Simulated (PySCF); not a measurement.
The calculation's input:

```
{"job": {"kind": "epr", "basis": "pcH-1"}, "charge": 0, "multiplicity": 2}
C      1.725286     0.296955     0.980829
C      1.064203    -0.614209     0.349466
C     -0.086573    -0.927131    -0.465319
C     -0.873513     0.353162    -0.790795
C     -1.980860     0.636919    -0.190682
O     -3.001716     0.815779     0.349514
H      2.637899     0.071244     1.513904
H      1.426907     1.344833     1.037827
H      0.229801    -1.386151    -1.406066
H     -0.736016    -1.631246     0.059574
H     -0.399993     1.042517    -1.464214
```

Command:

```sh
OMP_NUM_THREADS=1 python probes_run.py task.json out
```

Geometry: GFN2-xTB.

These are results of PySCF, UKS B3LYP, pcH-1 on C H O, non-relativistic, mean-field spin-orbit, GIAO, not measurements.

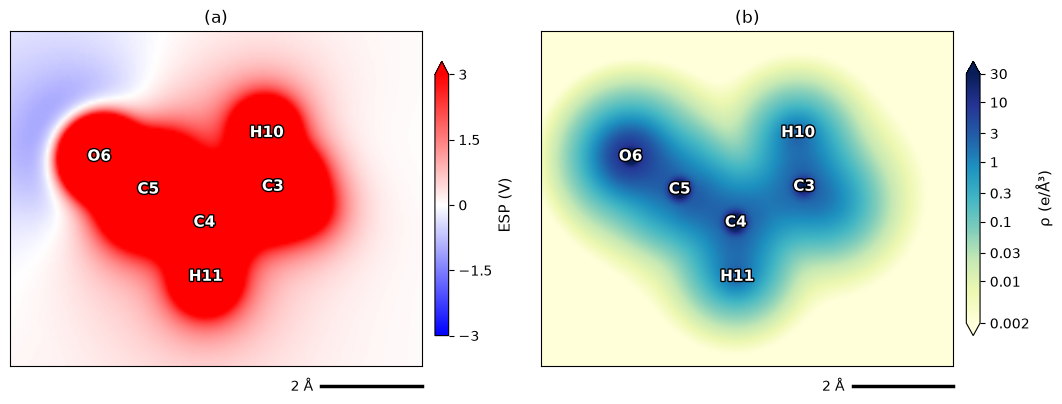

C5H5O (doublet). (a) molecular electrostatic potential; (b) total electron density on the plane of atoms C5, C4 and H11.

### What do the fields say about this system?

- The section cuts through C, O and H sites.
- C–O (1.17 Å): the density is about 3.6 e/Å³ at the midpoint.
- C–C (1.29 Å): ρ at the midpoint is about 2.4 e/Å³.
- C–H (1.07 Å): the density is about 2 e/Å³ at the midpoint.
- Outside the dense part of the molecule the potential is most negative (−1.0 V) near O6.

Time and hardware: the PySCF run behind this (11 atoms in its input) took 26 s on one thread of AMD EPYC 7B13, with a peak memory of 0.78 GiB. The host was shared, so the time is rough.
